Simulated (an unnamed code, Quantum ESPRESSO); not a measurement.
# Computing U for Hf and Fe in Hf3FeO8 in the doped fluorite structure

Wanted: U for Hf and Fe in Hf3FeO8 in the doped fluorite structure without fitting to experiment.

Main program and level: Quantum ESPRESSO 7.5; functionals named at each step; plane waves, U on orthogonalised atomic orbitals unless named otherwise, collinear spin, no spin–orbit coupling.

### Step 1. Set-up

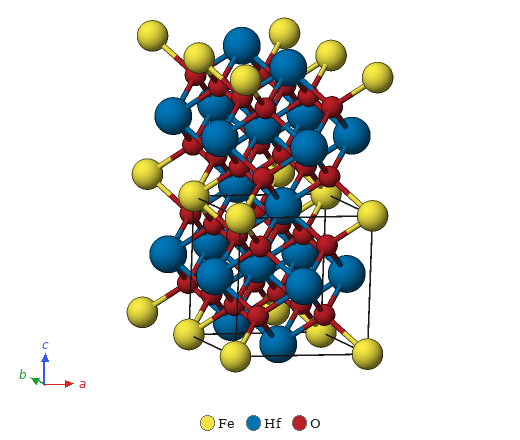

The cell as given, slightly off an axis (iron yellow, hafnium blue, oxygen red). 1×2×2 cells are drawn. Some periodic images of atoms are drawn too.

This cell was built for the study (doped fluorite prototype, lattice typed by the model), not taken from an experiment.

The cell was relaxed beforehand in the unnamed code under PBEsol, from parallel moments.

### Step 2. The magnetic state

The response depends on the magnetic state, so a state is chosen first, with a typed U.

One start converged, under PBEsol with U = 2.7 eV on Hf d and U = 4.05 eV on Fe d, ortho-atomic projectors, Quantum ESPRESSO with GBRV potentials.

pw.in reads:

```
&control
  calculation = 'scf'
  prefix = 'pw'
  outdir = './tmp/'
  pseudo_dir = './pseudo/'
  verbosity = 'low'
/
&system
  ibrav = 0
  nat = 12
  ntyp = 3
  ecutwfc = 45
  ecutrho = 360
  nbnd = 64
  occupations = 'smearing'
  smearing = 'fd'
  degauss = 0.00367493
  nspin = 2
  starting_magnetization(2) = 0.2500
/
&electrons
  conv_thr = 3.0e-08
  electron_maxstep = 120
  mixing_beta = 0.3
  mixing_mode = 'plain'
/
ATOMIC_SPECIES
  Hf 178.4900 Hf.upf
  Fe 55.8450 Fe.upf
  O 15.9990 O.upf
CELL_PARAMETERS angstrom
  4.99868374 0.00000000 0.00000000
  0.00000000 4.99868374 0.00000000
  0.00000000 0.00000000 4.99868374
ATOMIC_POSITIONS crystal
  Hf 0.00000000 0.50000000 0.50000000
  Hf 0.50000000 0.00000000 0.50000000
  Hf 0.50000000 0.50000000 0.00000000
  Fe 0.00000000 0.00000000 0.00000000
  O 0.24832363 0.24832363 0.24832363
  O 0.75167637 0.75167637 0.24832363
  O 0.75167637 0.24832363 0.75167637
  O 0.24832363 0.75167637 0.75167637
  O 0.24832363 0.24832363 0.75167637
  O 0.75167637 0.75167637 0.75167637
  O 0.24832363 0.75167637 0.24832363
  O 0.75167637 0.24832363 0.24832363
K_POINTS automatic
  4 4 4 0 0 0
HUBBARD {ortho-atomic}
U Hf-5d 2.7
U Fe-3d 4.05
```

The run is started by

```sh
$ OMP_NUM_THREADS=1 mpirun -n 16 pw.x -nk 16 -in pw.in > pw.out
```

The program printed:

```text
Program PWSCF v.7.5 starts
[...]
unit-cell volume          =     842.8758 (a.u.)^3
     number of atoms/cell      =           12
[...]
number of electrons       =       100.00
     number of Kohn-Sham states=           64
     kinetic-energy cutoff     =      45.0000  Ry
     charge density cutoff     =     360.0000  Ry
     scf convergence threshold =      3.0E-08
[...]
Exchange-correlation= SLA  PW   PSX  PSC
[...]
Hubbard projectors: ortho-atomic
     Hubbard parameters of DFT+U (Dudarev formulation) in eV:
[...]
atomic species   magnetization
[...]
48 Sym. Ops., with inversion, found
[...]
number of k points=    10  Fermi-Dirac smearing, width (Ry)=  0.0037
[...]
Number of occupied Hubbard levels =   11.0000
     Atomic wfc used for Hubbard projectors are orthogonalized
[...]
iteration #  1     ecut=    45.00 Ry     beta= 0.30
[...]
Number of occupied Hubbard levels =    6.9545
[...]
total energy              =    -979.43223171 Ry
     estimated scf accuracy    <      18.19714848 Ry
     total magnetization       =     2.13 Bohr mag/cell
     absolute magnetization    =     2.57 Bohr mag/cell
     iteration #  2     ecut=    45.00 Ry     beta= 0.30
[...]
total energy              =    -982.00996763 Ry
     estimated scf accuracy    <      27.13869247 Ry
[...]
k =-0.5000-0.5000-0.5000 (  4272 PWs)   bands (ev):
[...]
------ SPIN DOWN ----------
[...]
k = 0.0000 0.0000-0.5000 (  4292 PWs)   bands (ev):
[...]
k = 0.0000 0.2500 0.2500 (  4278 PWs)   bands (ev):
[...]
k = 0.0000 0.2500-0.5000 (  4276 PWs)   bands (ev):
[...]
k = 0.0000-0.5000-0.5000 (  4324 PWs)   bands (ev):
[...]
k = 0.2500 0.2500 0.2500 (  4323 PWs)   bands (ev):
[...]
k = 0.2500 0.2500-0.5000 (  4296 PWs)   bands (ev):
[...]
k = 0.2500-0.5000-0.5000 (  4320 PWs)   bands (ev):
[...]
k =-0.5000-0.5000-0.5000 (  4272 PWs)   bands (ev):
[...]
14.2131  14.2131  14.2521  14.2521  14.2521  17.6997  17.6997  17.6997
    18.0189  18.0189  18.0189  19.9496  20.7504  20.8261  20.8261  20.8261
     the Fermi energy is    12.1297 ev
!    total energy              =    -984.37551477 Ry
     estimated scf accuracy    <          6.8E-09 Ry
     smearing contrib. (-TS)   =      -0.00275903 Ry
     internal energy E=F+TS    =    -984.37275574 Ry
     The total energy is F=E-TS. E is the sum of the following terms:
     one-electron contribution =    -243.76199004 Ry
     hartree contribution      =     181.30627956 Ry
     xc contribution           =    -313.02926237 Ry
     ewald contribution        =    -609.41003746 Ry
     Hubbard energy            =       0.52225457 Ry
     total magnetization       =     4.34 Bohr mag/cell
     absolute magnetization    =     4.51 Bohr mag/cell
     convergence has been achieved in  16 iterations
=------------------------------------------------------------------------------=
   JOB DONE.
=------------------------------------------------------------------------------=
```

Run time: 73 s. Hardware: 16 MPI ranks of Arm Neoverse N1, shared host; peak memory 2.6 GiB.

Spin moment in the sphere by atom:

```
atom  spin moment in the sphere (μB)
 Fe1                            3.99
 Hf2                            0.01
 Hf3                            0.01
 Hf4                            0.01
  O5                            0.00
  O6                            0.00
  O7                            0.00
  O8                            0.00
  O9                            0.00
 O10                            0.00
 O11                            0.00
 O12                            0.00
```

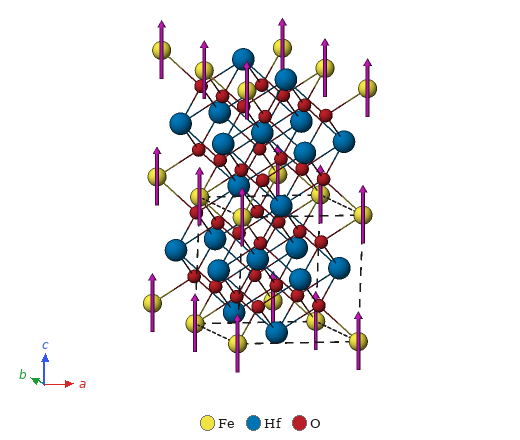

Spin moment in the sphere as arrows, the longest 3.99 μB. Up and down stand for the sign. Arrows give size and sign along the axis of quantisation, drawn up and down the page. 1×2×2 cells are drawn. Some periodic images of atoms are drawn too.

### Step 3. Reference state for the response (PBEsol, q = 0 alone, QE, GBRV)

The response needs a tightly converged ground state with the Hubbard machinery on and a vanishing or chosen U.

The potential files are GBRV's for PBEsol; pw.x takes the functional from them.

Changes to pw.in since step 2:

```diff
@@ -14,2 +14,3 @@
   nbnd = 64
+  force_symmorphic = .true.
   occupations = 'smearing'
@@ -18,6 +19,6 @@
   nspin = 2
-  starting_magnetization(2) = 0.2500
+  starting_magnetization(2) = 0.2750
 /
 &electrons
-  conv_thr = 3.0e-08
+  conv_thr = 3.0e-11
   electron_maxstep = 120
@@ -50,3 +51,3 @@
 HUBBARD {ortho-atomic}
-U Hf-5d 2.7
-U Fe-3d 4.05
+U Hf-5d 1e-08
+U Fe-3d 1e-08
```

The program printed:

```text
[banner, memory and clock lines left out]
Program PWSCF v.7.5 starts
[...]
unit-cell volume          =     842.8758 (a.u.)^3
     number of atoms/cell      =           12
[...]
number of electrons       =       100.00
     number of Kohn-Sham states=           64
     kinetic-energy cutoff     =      45.0000  Ry
     charge density cutoff     =     360.0000  Ry
     scf convergence threshold =      3.0E-11
[...]
Exchange-correlation= SLA  PW   PSX  PSC
[...]
Hubbard projectors: ortho-atomic
     Hubbard parameters of DFT+U (Dudarev formulation) in eV:
[...]
atomic species   magnetization
[...]
48 Sym. Ops., with inversion, found
[...]
number of k points=    10  Fermi-Dirac smearing, width (Ry)=  0.0037
[...]
Number of occupied Hubbard levels =   11.0000
     Atomic wfc used for Hubbard projectors are orthogonalized
[...]
iteration #  1     ecut=    45.00 Ry     beta= 0.30
[...]
Number of occupied Hubbard levels =    7.0086
[...]
total energy              =    -975.16033179 Ry
     estimated scf accuracy    <      28.60767801 Ry
     total magnetization       =     0.54 Bohr mag/cell
     absolute magnetization    =     0.76 Bohr mag/cell
     iteration #  2     ecut=    45.00 Ry     beta= 0.30
[...]
total energy              =    -983.91900738 Ry
     estimated scf accuracy    <      37.75633528 Ry
     total magnetization       =     0.14 Bohr mag/cell
     absolute magnetization    =     0.28 Bohr mag/cell
     iteration #  3     ecut=    45.00 Ry     beta= 0.30
[...]
total energy              =    -983.12710503 Ry
     estimated scf accuracy    <       6.47158056 Ry
     total magnetization       =     1.14 Bohr mag/cell
     absolute magnetization    =     1.36 Bohr mag/cell
[...]
total energy              =    -984.86112532 Ry
[...]
iteration # 23     ecut=    45.00 Ry     beta= 0.30
[...]
total energy              =    -984.86116338 Ry
     estimated scf accuracy    <       0.00000825 Ry
     total magnetization       =     0.31 Bohr mag/cell
     absolute magnetization    =     0.69 Bohr mag/cell
     iteration # 24     ecut=    45.00 Ry     beta= 0.30
[...]
Number of occupied Hubbard levels =   11.8467
[...]
!    total energy              =    -984.86119158 Ry
     estimated scf accuracy    <          6.3E-12 Ry
[...]
one-electron contribution =    -244.82889397 Ry
     hartree contribution      =     181.96937525 Ry
     xc contribution           =    -312.58939245 Ry
     ewald contribution        =    -609.41003746 Ry
     Hubbard energy            =       0.00000000 Ry
     total magnetization       =     0.37 Bohr mag/cell
     absolute magnetization    =     0.77 Bohr mag/cell
     convergence has been achieved in  32 iterations
[...]
```

Elapsed: 2.2 min, on 16 MPI ranks; peak memory 2.7 GiB.

Read from the output:

```yaml
net_moment: 0.37 μB
final_state: ferromagnetic
largest_moment: 0.51 μB
```

The largest moment is 0.51 μB here against 3.99 μB in the state chosen above, so the response is measured on a state that differs from it.

### Step 4. PBEsol, q = 0 alone, QE, GBRV

The cheapest recipe shifts the site in the one cell. hp.x does this by perturbation theory on a saved ground state with a vanishing U.

hp.in reads:

```
&inputhp
  prefix = 'pw'
  outdir = './tmp/'
  nq1 = 1, nq2 = 1, nq3 = 1
  conv_thr_chi = 1.0e-06
  iverbosity = 2
/
```

The run is started by

```sh
$ OMP_NUM_THREADS=1 mpirun -n 16 hp.x -nk 16 -in hp.in > hp.out
```

The program printed:

```text
[banner, memory and clock lines left out]
Program HP v.7.5 starts
[...]
Calculation of Hubbard parameters using the HP code based on DFPT
[...]
Exchange-correlation= PBESOL
[...]
unit-cell volume          =      842.8758 (a.u.)^3
     number of atoms/cell      =            12
[...]
Input Hubbard parameters (in eV):
[...]
The grid of q-points ( 1, 1, 1)  (  1 q-points ) :
[...]
Calculation for q #   1 = (   0.0000000   0.0000000   0.0000000 )
[...]
unit-cell volume          =     842.8758 (a.u.)^3
     number of atoms/cell      =           12
[...]
number of electrons       =       100.00
     number of Kohn-Sham states=           64
     kinetic-energy cutoff     =      45.0000  Ry
     charge density cutoff     =     360.0000  Ry
     Exchange-correlation= PBESOL
[...]
Hubbard projectors: ortho-atomic
     Hubbard parameters of DFT+U (Dudarev formulation) in eV:
[...]
atomic species   magnetization
[...]
16 Sym. Ops., with inversion, found
[...]
number of k points=    18  Fermi-Dirac smearing, width (Ry)=  0.0037
[...]
Number of occupied Hubbard levels =   11.8467
     Atomic wfc used for Hubbard projectors are orthogonalized
[...]
G cutoff =  813.6766  (  97377 G-vectors)     FFT grid: ( 60, 60, 60)
     G cutoff =  406.8383  (  34457 G-vectors)  smooth grid: ( 45, 45, 45)
[...]
Atomic wfc used for the projector on the Hubbard manifold are orthogonalized
[...]
atom #  4   q point #   1   iter #   1
[...]
chi:   1   0.0089849704
      chi:   2   0.0089849704
      chi:   3   0.0089849704
      chi:   4  -0.7811849765
[...]
atom #  4   q point #   1   iter #   2
[...]
chi:   1  -0.0213809943   residue:    0.0303659646
      chi:   2  -0.0213809943   residue:    0.0303659646
      chi:   3  -0.0213809943   residue:    0.0303659646
      chi:   4   2.2392556312   residue:    3.0204406078
[...]
atom #  4   q point #   1   iter #   3
[...]
chi:   1   0.0016632017   residue:    0.0230441960
      chi:   2   0.0016632017   residue:    0.0230441960
[...]
atom #  4   q point #   1   iter #   4
[...]
atom #  4   q point #   1   iter #   5
[...]
atom #  4   q point #   1   iter #   6
[...]
atom #  4   q point #   1   iter #  14
[...]
atom #  4   q point #   1   iter #  15
[...]
atom #  4   q point #   1   iter #  16
[...]
chi:   2  -0.0006262892   residue:    0.0000004246
      chi:   3  -0.0006262892   residue:    0.0000004246
      chi:   4  -0.0980168526   residue:    0.0000004119
[...]
CONVERGENCE HAS BEEN REACHED
[...]
q #   1 =  0.000000000   0.000000000   0.000000000
     Post-processing calculation of Hubbard parameters ...
[...]
```

The job ended after 21 min (16 MPI ranks; peak memory 4.2 GiB).

Site by site:

| site | electrons | χ₀ (1/eV) | χ (1/eV) | U (eV) |
| --- | --- | --- | --- | --- |
| Hf (site 1 of hp.x) | 1.896 | -0.2507 | -0.1441 | 2.95 |
| Hf (site 2 of hp.x) | 1.896 | -0.2507 | -0.1441 | 2.95 |
| Hf (site 3 of hp.x) | 1.896 | -0.2507 | -0.1441 | 2.95 |
| Fe (site 4 of hp.x) | 6.159 | -0.7812 | -0.09802 | 8.92 |

For Hf the on-site elements alone give 1/χ₀ − 1/χ = 2.95 eV, and the program reports 2.95 eV from the full matrices.

Hubbard_parameters.dat:

```text
=-------------------------------------------------------------------------------=

                                 Hubbard U parameters:

       site n.  type  label  spin  new_type  new_label  manifold  Hubbard U (eV)
         1        1   Hf       0      1         Hf         5d       2.9512
         2        1   Hf       0      1         Hf         5d       2.9512
         3        1   Hf       0      1         Hf         5d       2.9512
         4        2   Fe       1      2         Fe         3d       8.9214

  =-------------------------------------------------------------------------------=

          chi0 matrix :
   -0.250706    0.006101    0.006101    0.008985

    0.006101   -0.250706    0.006101    0.008985

    0.006101    0.006101   -0.250706    0.008985

    0.008985    0.008985    0.008985   -0.781185

          chi matrix :
   -0.144059    0.002648    0.002648   -0.000626

    0.002648   -0.144059    0.002648   -0.000626

    0.002648    0.002648   -0.144059   -0.000626

   -0.000626   -0.000626   -0.000626   -0.098017

        chi0^{-1} matrix :
   -3.995409   -0.101422   -0.101422   -0.048287

   -0.101422   -3.995409   -0.101422   -0.048287

   -0.101422   -0.101422   -3.995409   -0.048287

   -0.048287   -0.048287   -0.048287   -1.281773

        chi^{-1} matrix :
   -6.946586   -0.130307   -0.130307    0.046045

   -0.130307   -6.946586   -0.130307    0.046045

   -0.130307   -0.130307   -6.946586    0.046045

    0.046045    0.046045    0.046045  -10.203210

         Hubbard matrix :
    2.951177    0.028885    0.028885   -0.094332

    0.028885    2.951177    0.028885   -0.094332

    0.028885    0.028885    2.951177   -0.094332

   -0.094332   -0.094332   -0.094332    8.921437
```

U on Hf is 2.95 eV. All images of the site are shifted together here, so the value is not converged.

The response is measured on a state that is ferromagnetic, 0.5 μB.

(Continued in part 2 of 2.)

[Logs and program files are shortened in this print: banners, set-up blocks, solver, clock and traceback lines can be left out without a mark of their own.]

[Logs are printed without paths, hosts, clocks, repeated set-up lines and the standing remarks that a program may print on its own settings, such as how far it seeks lower states.]

[Hosts, paths, dates, database ids (printed as entryN), source tags and the programs' standing remarks are cut or masked in the printed files.]

[Where a cell is said to come from a database of computed structures, the database is the Materials Project.]
